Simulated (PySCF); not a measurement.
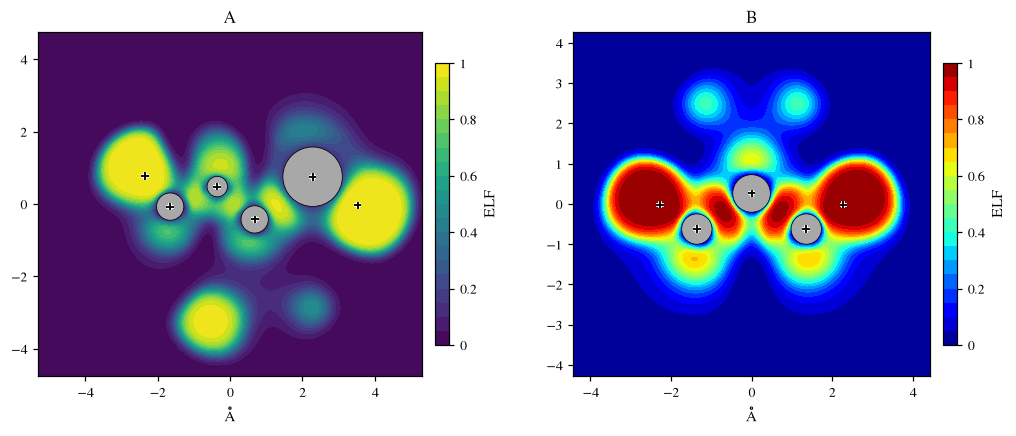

The ELF of 2 systems, each on a plane through atoms (crosses mark nuclei in the plane; grey discs cover the cores).

Method: wB97X-D/def2-SVPD, SCF density, gas phase (PySCF 2.14.0).

System 1: C$_{2}$H$_{9}$FGe$_{2}$O (SMILES CO[C](F)([GeH3])[GeH3]), the plane of atoms C1, O2 and C3. Geometry: GFN2-xTB.

```yaml
atoms:
  - { symbol: C, position_ang: [2.0465, 0.4825, 0.3535] }
  - { symbol: O, position_ang: [0.7870, 0.9682, -0.0673] }
  - { symbol: C, position_ang: [-0.2947, 0.1839, 0.2569] }
  - { symbol: F, position_ang: [-0.4669, 0.2046, 1.6746] }
  - { symbol: Ge, position_ang: [-1.8140, 1.2205, -0.4977] }
  - { symbol: Ge, position_ang: [-0.2051, -1.7715, -0.1474] }
  - { symbol: H, position_ang: [2.2801, -0.4647, -0.1512] }
  - { symbol: H, position_ang: [2.0646, 0.3316, 1.4364] }
  - { symbol: H, position_ang: [2.7780, 1.2381, 0.0753] }
  - { symbol: H, position_ang: [-3.1217, 0.6481, -0.0519] }
  - { symbol: H, position_ang: [-1.7399, 1.1802, -1.9883] }
  - { symbol: H, position_ang: [-1.6776, 2.6245, -0.0211] }
  - { symbol: H, position_ang: [-1.5819, -2.3241, 0.0208] }
  - { symbol: H, position_ang: [0.6962, -2.4880, 0.8115] }
  - { symbol: H, position_ang: [0.2449, -2.0256, -1.5534] }
```

System 2: C$_{3}$H$_{12}$BN (B(NH3)Me3), the plane of atoms C6, B1 and C10. Geometry: PBE0-D3(BJ)/def2-SVP.

```xyz
17

B    -0.0017    0.0015   -0.0968
N    -0.0002   -0.0222    1.5731
H    -0.9544    0.0013    1.9362
H     0.5011    0.7852    1.9464
H     0.4520   -0.8679    1.9233
C     1.5668    0.0144   -0.5067
H     1.6652    0.0270   -1.6051
H     2.1210   -0.8781   -0.1599
H     2.1124    0.9046   -0.1405
C    -0.7928    1.3622   -0.4857
H    -0.8352    1.4676   -1.5827
H    -0.3054    2.2810   -0.1086
H    -1.8425    1.3787   -0.1363
C    -0.7797   -1.3551   -0.5246
H    -1.8265   -1.3954   -0.1692
H    -0.2792   -2.2790   -0.1788
H    -0.8293   -1.4264   -1.6241
```

Question: Which map belongs to which system?

Answer: Panel A is system 1, C$_{2}$H$_{9}$FGe$_{2}$O: the plane holds C, O, Ge and H. C–O (1.37 Å): the ELF peaks at about 0.90 between the atoms: a shared but strongly polarised pair. Panel B is system 2, C$_{3}$H$_{12}$BN: the plane holds B, C and H. C–B (1.62 Å): the ELF peaks at about 1 between the atoms (a shared electron pair).

Timing: of two timed runs behind this (TDDFT wB97X-D/def2-SVPD; inputs of 15 to 17 atoms), the shorter needed 90 s of wall time and the longer 3.4 min, on one thread of Intel Xeon at 2.5 GHz. The hosts were shared with other jobs.
